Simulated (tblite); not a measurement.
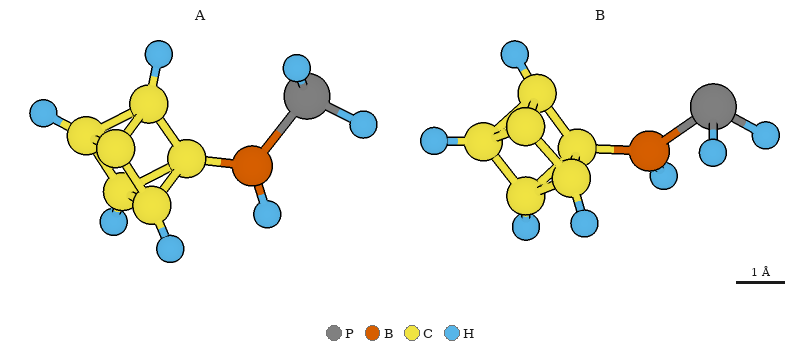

Two geometries of C₆H₇BP (multiplicity 2), drawn at one scale. One is the start of a relaxation, the other its converged end. A ball-and-stick model, seen face on.

Level of theory: GFN2-xTB geometry optimisation, gas phase (tblite). 

**Which one is relaxed?**

Structure A is the relaxed one. The largest move after the best rigid fit is that of an H atom, 1.99 Å. Largest moves by element: H 1.99 Å, P 0.97 Å, C 0.71 Å, B 0.39 Å. Among the contacts that change: H–P 1.455 → 1.381 Å, C–C 1.507 → 1.574 Å, B–C 1.582 → 1.518 Å, B–P 1.941 → 1.878 Å. Bond angles that change, for instance: C–C–H 105.4° → 134.3°, C–C–H 105.0° → 130.1°, C–C–H 103.3° → 127.3°. Groups turn about B–P by about 35°. After 80 geometry steps the energy has fallen by 2.447 eV. Cost: 0.58 s on 1 thread of Arm Neoverse V1, on a shared host.
